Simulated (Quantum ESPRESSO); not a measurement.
# Band gap under strain: 1T-PtS₂ monolayer

Runs of 1T-PtS₂ monolayer, by vdW-DF-cx in Quantum ESPRESSO; each point is a run of its own. Spin–orbit coupling is left out.

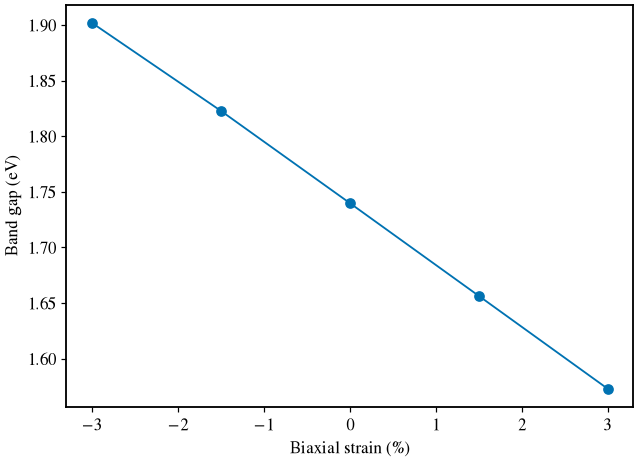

The gap is 1.74 eV in the starting cell, from which the strain counts, 1.90 eV at −3 % and 1.57 eV at +3 %. Among these cells the one at −1.5 % has the lowest energy, so the starting cell isn't quite the equilibrium of this functional. The gaps are taken between the mesh's k-points, so a finer mesh can make them a little smaller.

Values given without a source come from calculations.

Run time: 8.5 min on 2 MPI ranks of Arm Neoverse V1, shared host (Quantum ESPRESSO, whole script of 5 runs, vdW-DF-cx, PtS2, k-mesh 12×12×1, cutoff 40 Ry).

[This study's Quantum ESPRESSO runs used version 7.5.]
